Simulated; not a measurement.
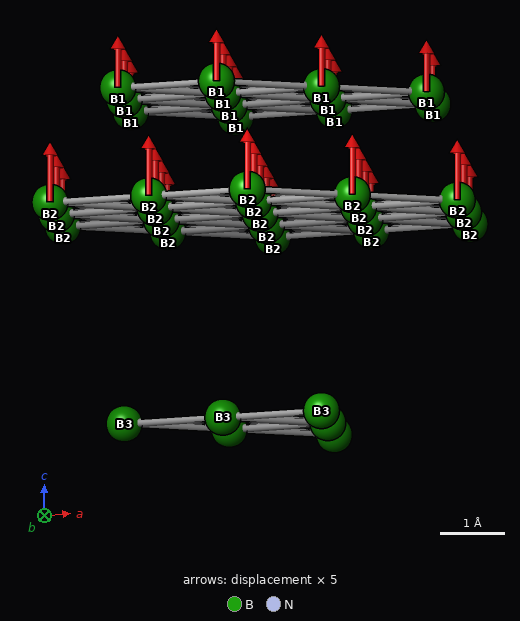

This is a relaxation of crystalline B₅N (a generated structure, set up in P-6m2). The starting structure is drawn; red arrows show the displacements (the part carried along by the change of the cell is left out), 5 times their true length.

Style: ball-and-stick. Shown: the atoms within 4.2 Å of the atom that moves most (axes of the cell of the calculation), from a free direction.

The calculation used an electronic-structure code, DFT PBE, scalar-relativistic, plane waves, PAW.

Input
```yaml
crystal:
  lattice:
    - [1.8431561491, 0.0, 0.0]
    - [-0.9215780746, 1.5962200483, 0.0]
    - [0.0, 0.0, 16.5759214958]
  atoms:
    - { symbol: B, position: [0.6666666667, 0.3333333333, 0.80773685] }
    - { symbol: B, position: [0.0, 0.0, 0.6992290173] }
    - { symbol: B, position: [0.6666666667, 0.3333333333, 0.5] }
    - { symbol: B, position: [0.0, 0.0, 0.3007709827] }
    - { symbol: B, position: [0.6666666667, 0.3333333333, 0.19226315] }
    - { symbol: "N", position: [0.0, 0.0, 0.0] }
basis:
  ecutwfc: 420
kpoints:
  mp_grid: { grid: [24, 24, 4] }
hamiltonian:
  xc: pbe
scf:
  occupations: { method: gaussian, width: 0.1 }
output:
  forces: true
  stress: true
  eigenvalues: true
relax:
  adjacent_minimum: "off"
  f_tol: 0.01
  max_steps: 80
  cell: { stress_tol: 0.05 }
```

Command:
```bash
dft run input.yaml --threads 1 --pin off --max-ram 2560MiB --backend cpu --events-out ev --progress --plain --runs-dir out
```

> Which element moves most?

Boron: up to 0.20 Å, against 0.00 Å for nitrogen.

> Describe the change and its energy.

The largest moves relative to the cell, 0.20 Å, are those of B2 and B4. B2 goes along +c. N stays in place. The drawn cell changes as follows: a = b 1.843 → 1.842 Å (−0.1 %), c 16.576 → 16.840 Å (+1.6 %); the volume changes by +1.5 %. The space group stays P-6m2 (No. 187). The energy falls by 1.3 meV per atom in 6 accepted moves (8 points after the start). The largest force component goes from 0.031 to under 0.0001 eV/Å. Pressure: −0.03 GPa at the start and 0.01 GPa at the end. The SCF was repeated twice at an unchanged geometry on a basis and grid sized afresh for the cell, which shifted the energy by 0.3 meV per atom at most.

Limits of the set-up: without a dispersion correction the spacing of layers or molecules that only dispersion holds together is unreliable.

Timing: the PBE cell relaxation behind this (6 atoms in its input) took 2.7 min of wall time on one thread of Arm Neoverse V1, with a peak memory of 0.45 GiB. The host was shared, so the time is rough. The program was a development build.
